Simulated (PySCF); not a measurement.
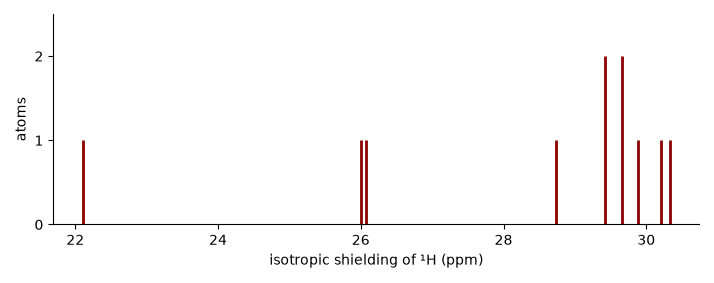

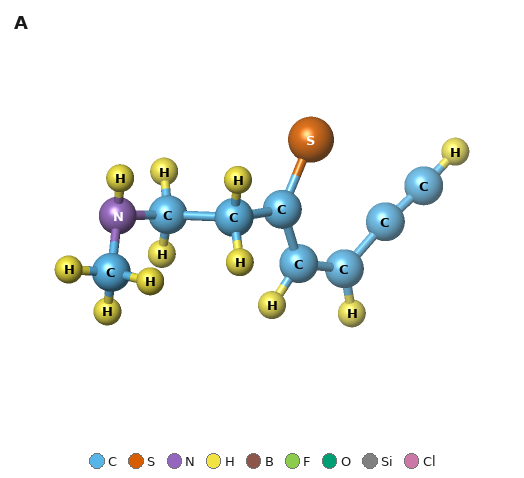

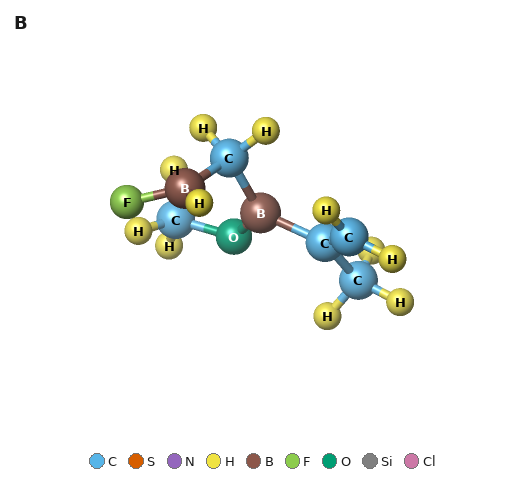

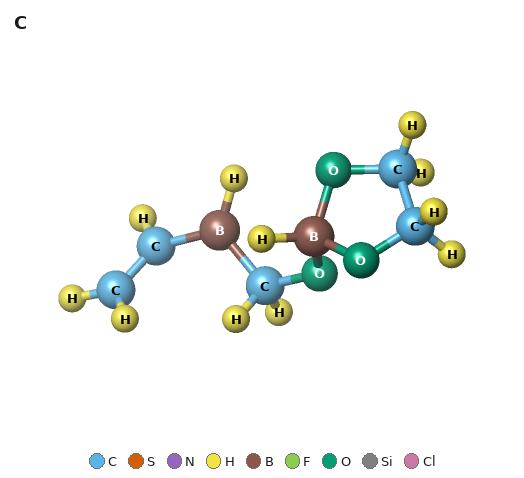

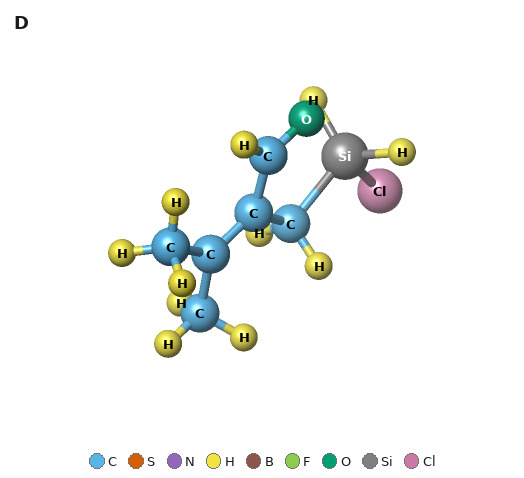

The sticks are computed shieldings of one of the molecules, for one fixed geometry (GFN2-xTB) with near-equal lines merged to their mean. Low shielding means a high chemical shift. Method: GIAO PBE0/pcSseg-1 NMR shielding, non-relativistic, gas phase (PySCF 2.14.0).

> Match the spectrum to a structure.

D, `CC(C)=C(C=O)C[SiH2]Cl`. Its 11 H atoms give lines at 22.10, 26.00, 26.08, 28.73, 29.42 (2 atoms), 29.66 (2 atoms), 29.88, 30.20, 30.33 ppm.

The geometry is semi-empirical. Around B, Si such bond lengths and angles can be off by a tenth of an ångström or more and by several degrees, and values that hang on the shape move with them.

Run times: 4 timed runs behind this (PBE0/pcSseg-1 NMR shielding; inputs of 20 to 21 atoms) needed 85 s to 2 min of wall time each, on one thread of Intel Xeon at 2.7 GHz. The hosts were shared with other jobs.
